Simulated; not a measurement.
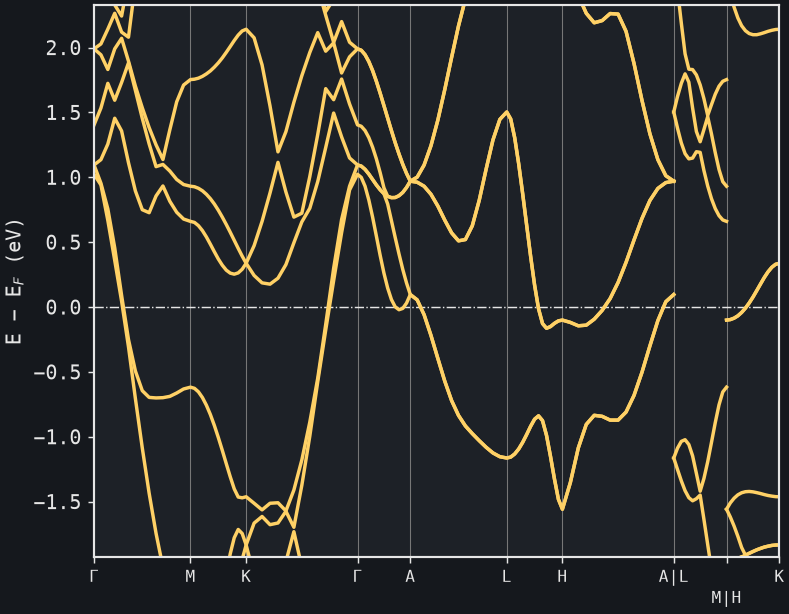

Band structure. Energies are counted from the Fermi level.

**Which Bravais lattice do the labels of the path belong to?**

A hexagonal (primitive) lattice: the path Γ–M–K–Γ–A–L–H–A|L–M|H–K runs through the special points of its Brillouin zone.

System: Hf, space group P6_3/mmc (No. 194), 2 atoms in the cell, hcp type.

Space group P6_3/mmc (No. 194). a = 3.120 Å, b = 3.120 Å, c = 4.936 Å, α = 90.00°, β = 90.00°, γ = 120.00°
```csv
atom,site,symmetry,x,y,z
Hf,2d,-6m2,0.3333,0.6667,0.7500
```

DFT LDA, scalar-relativistic, plane waves, PAW, no spin polarisation, 16×16×8 k mesh, 600 eV cutoff, Gaussian smearing of 0.05 eV.

**Does this material conduct, going by its bands?**

A metal: 4 bands cross the Fermi level along this path.

Spin-orbit coupling is left out, which matters for Hf.

Cost: the LDA single point behind this (2 atoms in its input) took 24 s of wall time on 4 threads (processor not recorded). The program was a development build.
